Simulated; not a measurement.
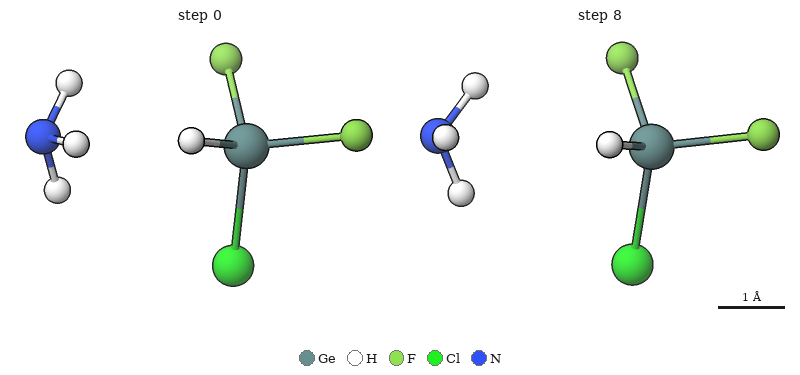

The structure of GeNH$_{4}$ClF$_{2}$ before (left) and after (right) a relaxation, at one scale.

Style: ball-and-stick. Shown at a tilt.

The run was meant to prepare an end point of a later path (reaction) calculation, from a guessed geometry; whether the relaxed structure still is that end point isn't judged here.

The calculation used an electronic-structure code, RKS r2SCAN/def2-SVP. Settings: no spin polarisation; force threshold 0.03 eV/Å; at most 50 steps.

What changed between the two?

The energy falls by 0.109 eV in 6 accepted moves (8 points after the start). Largest force component: 0.79 eV/Å at the start, 0.025 eV/Å at the end. The line search rejected the trial steps at points 3, 6 of the run, counted from 0. An H atom moves most after the best rigid fit: 0.48 Å. By element the largest moves are H 0.48 Å, F 0.19 Å, N 0.16 Å, Ge 0.09 Å, Cl 0.03 Å. Some distances before and after: Ge–H 1.538 → 1.517 Å, H–N 1.036 → 1.018 Å. The run took 21 s on 4 threads of Arm Neoverse V2, on a shared host, peak memory 0.2 GiB.
